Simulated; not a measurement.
# Magnetic state of MnCl2 monolayer from several starts, part 2 of 2

Wanted: the moments of MnCl2 monolayer and the energy of each order that was tried.

Plane-wave spin-polarised DFT; first run at PBE with U = 4 eV on Mn d; each input names its own settings.

So far. Step 2 (Order 1, typed as ferro +): The run ends ferromagnetic, with moments up to 4.52 μB.

**3. Run 2 (antiferro q=(0,1/2,0) +−)**

Level of this step: PBE with U = 4 eV on Mn d; plane-wave spin-polarised DFT, collinear, PAW, self-consistent single point; PAW set soft_1.

Wavevectors q are in fractions of the reciprocal vectors of the first cell as typed.

Now an order with opposed moments, at the same cutoff and smearing.

To compare like with like, the orbital state of the lowest run so far is carried over.

This order needs a doubled cell of 6 atoms.

Contents of input.yaml:

```yaml
crystal:
  lattice:
    - [3.686, 0.0, 0.0]
    - [-3.686, 6.38434, 0.0]
    - [0.0, 0.0, 17.911667]
  atoms:
    - { symbol: Mn, position: [0.0, 0.0, 0.5], spin: 4.5 }
    - { symbol: Mn, position: [0.0, 0.5, 0.5], spin: -4.5 }
    - { symbol: Cl, position: [0.666667, 0.1666665, 0.581278] }
    - { symbol: Cl, position: [0.666667, 0.6666665, 0.581278] }
    - { symbol: Cl, position: [0.333333, 0.3333335, 0.418722] }
    - { symbol: Cl, position: [0.333333, 0.8333335, 0.418722] }
magnetization:
  spin_polarized: true
kpoints:
  mp_grid: { grid: [8, 4, 1] }
hamiltonian:
  xc: pbe
  hubbard:
    occupation_matrices:
      a0_more:
        matrix:
          - [0.998, 0.0, 0.0, 0.0, 0.0]
          - [0.0, 0.9973, 0.0, 0.0, 0.0005]
          - [0.0, 0.0, 0.9973, 0.0005, 0.0]
          - [0.0, 0.0, 0.0005, 0.9977, 0.0]
          - [0.0, 0.0005, 0.0, 0.0, 0.9977]
      a0_less:
        matrix:
          - [0.0185, 0.0, 0.0, 0.0, 0.0]
          - [0.0, 0.0642, 0.0, 0.0, -0.0343]
          - [0.0, 0.0, 0.0642, -0.0343, 0.0]
          - [0.0, 0.0, -0.0343, 0.0457, 0.0]
          - [0.0, -0.0343, 0.0, 0.0, 0.0457]
    sites:
      - { site: 0, l: d, u_eff: 4.0, starting_ns: [{ spin: up, occupation_matrix: a0_more }, { spin: down, occupation_matrix: a0_less }] }
      - { site: 1, l: d, u_eff: 4.0, starting_ns: [{ spin: up, occupation_matrix: a0_less }, { spin: down, occupation_matrix: a0_more }] }
    projectors: ortho-atomic
  pseudopotentials: { kind: paw, paw: { folder: soft_1 } }
scf:
  occupations: { method: fermi_dirac, width: 0.05 }
  lower_state_search: "off"
checkpoint:
  write: ground.run
  compress: false
  write_wavefunctions: false
  write_every: 100000
```

On the command line:

```sh
> dft run input.yaml --threads 4 --pin off --max-ram 8192MiB --backend cpu --events-out ev --progress --plain --runs-dir out
```

Numbers of over 12 decimals in the logs are rounded to 6 here.

The program printed:

```text
[...]
Crystal: 6 atoms, lattice volume = 421.509 Å³
Basis set: ecut = 420 eV, 8255 PW (Γ)
Bands: 41, of which v1, the nominal top of the filled ones, is band 29 counted from 1 (28 counted from 0)
Symmetry: 4 space group operations
[...]
k-points: 13 of 32
[...]
Starting moments: Σ|m| = 9 μB on 2 of 6 sites
Starting magnetic order: antiferromagnet; a translation exchanges its spin sublattices: spin-degenerate at every k-point
[...]
SCF iter   1: F=—  HF=-12120.472728 eV  |F-HF|=—  |Δ(HF+E_count)|=         —  Δρ=1.59e-2 (↑1.59e-2 ↓1.59e-2)  dr2=1.84e0  dr2_m=5.81e-1  M=0.000 μB ∫|m|=9.764 μB  β_m=1.00  ethr=3.10e-3  ⟨swp⟩=11.3  Hψ=3001  notcnv=0  defer=4
[...]
spin=Collinear: Resta preconditioning applied to the charge; magnetization (m = ρ↑ − ρ↓) channel mixes plain (no charge-response kernel on spin).
SCF iter   2: F=—  HF=-12120.501468 eV  |F-HF|=—  |Δ(HF+E_count)|=   2.87e-2  Δρ=6.06e-3 (↑6.06e-3 ↓6.06e-3)  dr2=5.84e-1  dr2_m=1.54e-3  M=0.000 μB ∫|m|=9.787 μB  β_m=1.00  ethr=3.10e-3  ⟨swp⟩=3.0  Hψ=1077  notcnv=0  defer=62
[...]
SCF iter  11: F=-12120.985448 eV  HF=-12120.985448 eV  |F-HF|=7.06e-10  |Δ(HF+E_count)|=   1.03e-7  Δρ=2.21e-7 (↑2.21e-7 ↓2.21e-7)  dr2=6.24e-10  dr2_m=2.82e-11  M=0.000 μB ∫|m|=9.804 μB  ethr=4.63e-11  ⟨swp⟩=3.0  Hψ=1164  notcnv=0
SCF 1 converged in 11 iterations: F = -12120.985448 eV  dr2 = 6.24e-10
[...]
SCF converged after 11 iterations
Magnetization: 0.0000 μB (29.0000 up, 29.0000 down)
Absolute magnetization: 9.8060 μB (∫|ρ↑−ρ↓|, with the PAW one-centre terms)
[...]
Per-site moments (μB) at R_I (Å): [(4.516209, 1.063601), (-4.516209, 1.063601), (0.019421, 1.063601), (-0.019421, 1.063601), (-0.019421, 1.063601), (0.019421, 1.063601)]
Free energy (F): -12120.985448 eV
[...]
Internal energy: -12120.985448 eV  (E = F + TS)
E sigma→0 (E₀):  -12120.985448 eV
Fermi energy:    -1.588099 eV
[...]
--- Specified on-site occupations, and those of the state reported ---
  electrons in the specified blocks: 10.4526 specified, 10.4579 found
  site 1 (l=d) ↑: largest change of an orbital's occupation 0.0018; electrons 0.2383 specified, 0.2398 found; spectral distance 0.0011
  site 0 (l=d) ↓: largest change of an orbital's occupation 0.0018; electrons 0.2383 specified, 0.2398 found; spectral distance 0.0011
[...]
Occupation matrices written to <dir>
```

Elapsed: 4.6 s, on 4 threads of Arm Neoverse V1, shared host; peak memory 0.94 GiB.

Site moment by atom:

| atom | site moment (μB) |
| --- | --- |
| Mn1 | 4.52 |
| Mn2 | -4.52 |
| Cl3 | 0.02 |
| Cl4 | -0.02 |
| Cl5 | -0.02 |
| Cl6 | 0.02 |

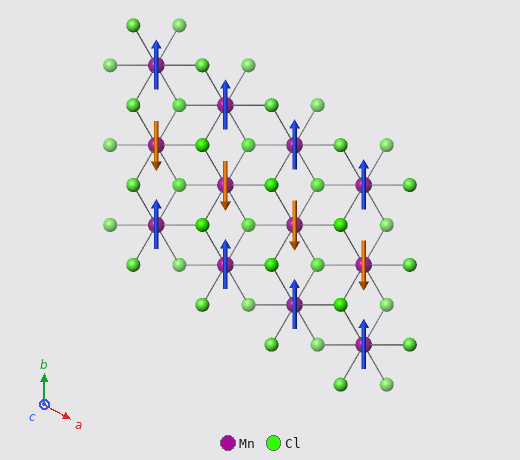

Site moment as arrows, the longest 4.52 μB. Up and down stand for the sign. Arrows give size and sign along the axis of quantisation, drawn up and down the page. The two directions have two colours. 3×1×1 cells are drawn. Some periodic images of atoms are drawn too.

The run ends antiferromagnetic, with moments up to 4.52 μB, 0.877 meV an atom below the first run in free energy.

**4. Run 3 (ferro +)**

A self-consistent run from these starting moments shows which magnetic state they lead to.

An open shell under U can end in several orbital states, so this order is run again from the occupation matrices of the lowest run so far.

Contents of input.yaml:

```yaml
crystal:
  lattice:
    - [3.686, 0.0, 0.0]
    - [-1.843, 3.19217, 0.0]
    - [0.0, 0.0, 17.911667]
  atoms:
    - { symbol: Mn, position: [0.0, 0.0, 0.5], spin: 4.5 }
    - { symbol: Cl, position: [0.666667, 0.333333, 0.581278] }
    - { symbol: Cl, position: [0.333333, 0.666667, 0.418722] }
magnetization:
  spin_polarized: true
kpoints:
  mp_grid: { grid: [8, 8, 1] }
hamiltonian:
  xc: pbe
  hubbard:
    occupation_matrices:
      a0_more:
        matrix:
          - [0.998, 0.0, -0.0001, 0.0, 0.0]
          - [0.0, 0.9969, 0.0, 0.0, 0.0004]
          - [-0.0001, 0.0, 0.9971, 0.0005, 0.0]
          - [0.0, 0.0, 0.0005, 0.9977, 0.0]
          - [0.0, 0.0004, 0.0, 0.0, 0.9978]
      a0_less:
        matrix:
          - [0.019, 0.0, 0.0004, -0.0001, 0.0]
          - [0.0, 0.066, 0.0, 0.0, -0.0341]
          - [0.0004, 0.0, 0.0644, -0.0339, 0.0]
          - [-0.0001, 0.0, -0.0339, 0.0453, 0.0]
          - [0.0, -0.0341, 0.0, 0.0, 0.0452]
    sites:
      - { site: 0, l: d, u_eff: 4.0, starting_ns: [{ spin: up, occupation_matrix: a0_more }, { spin: down, occupation_matrix: a0_less }] }
    projectors: ortho-atomic
  pseudopotentials: { kind: paw, paw: { folder: soft_1 } }
scf:
  occupations: { method: fermi_dirac, width: 0.05 }
  lower_state_search: "off"
checkpoint:
  write: ground.run
  compress: false
  write_wavefunctions: false
  write_every: 100000
```

The program printed:

```text
[...]
Per-site moments (μB) at R_I (Å): [(4.521747, 1.063602), (0.060485, 1.063602), (0.060485, 1.063602)]
Free energy (F): -6060.490093 eV
[...]
Internal energy: -6060.490093 eV  (E = F + TS)
E sigma→0 (E₀):  -6060.490093 eV
Fermi energy:    -1.648644 eV
[...]
--- Specified on-site occupations, and those of the state reported ---
  electrons in the specified blocks: 5.2274 specified, 5.2284 found
[...]
Occupation matrices written to <dir>
[key lines of the parts left out:]
SCF converged after 12 iterations
Magnetization: 5.0000 μB (17.0000 up, 12.0000 down)
```

The job ended after 3.6 s (4 threads; peak memory 0.54 GiB; 12 s of CPU time).

Site moment by atom:

| atom | site moment (μB) |
| --- | --- |
| Mn1 | 4.52 |
| Cl2 | 0.06 |
| Cl3 | 0.06 |

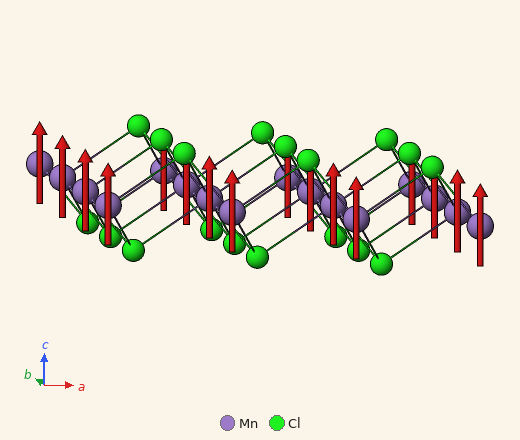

Site moment as arrows, the longest 4.52 μB. Up and down stand for the sign. Arrows give size and sign along the axis of quantisation, drawn up and down the page. 3×3×1 cells are drawn. Some periodic images of atoms are drawn too.

The run ends ferromagnetic, with moments up to 4.52 μB.

It ends on the same state as the earlier run of this order.

**5. Ranking**

Lowest of the starts tried; no proof of the ground state. Ranking, by row:

| typed order | final state | order kept | energy over the lowest (meV an atom) | energy (meV a magnetic atom) | largest moment (μB) | net moment (μB a cell) | atoms |
| --- | --- | --- | --- | --- | --- | --- | --- |
| antiferro q=(0,1/2,0) +- | antiferromagnetic | yes | 0 | 0 | 4.516 | 0 | 6 |
| ferro + | ferromagnetic | yes | 0.877 | 2.631 | 4.522 | 5 | 3 |

**6. Summary of results**

```
lowest state found                : antiferromagnetic (typed antiferro q=(0,1/2,0) +−)
largest site moment in that state : 4.52 μB
net moment a cell in that state   : 0 μB
next state                        : ferromagnetic, 2.63 meV a magnetic atom higher
```

**Reading.** Of the runs that finished, the antiferromagnetic state from the start «antiferro q=(0,1/2,0) +−» lies lowest, with moments up to 4.52 μB, 2.6 meV a magnetic atom below the next, a ferromagnetic state. The moments on Mn change by no more than 1 % between the orders, so they keep their size. A coupling run on the lowest state with moments reads a negative rotation (-0.97 meV a cell at q = (0.38, -0.38, 0.00) of its cell, a point of a coarse mesh), so another order, collinear or not, may lie lower; for orders in the ranking the self-consistent energies outweigh this reading.

**Limits.** Only 2 distinct end states were reached, which is no proof of the ground state: further patterns and wavevectors are not in the ranking. The program's own search for lower states was off in the run that this rests on.

[Logs and program files are shortened in this print: banners, set-up blocks, solver, clock and traceback lines can be left out without a mark of their own.]

[Logs are printed without paths, hosts, clocks, repeated set-up lines and the standing remarks that a program may print on its own settings, such as how far it seeks lower states.]

[Hosts, paths, dates, database ids (printed as entryN), source tags and the programs' standing remarks are cut or masked in the printed files.]

[Where a cell is said to come from a database of computed structures, the database is the Materials Project.]
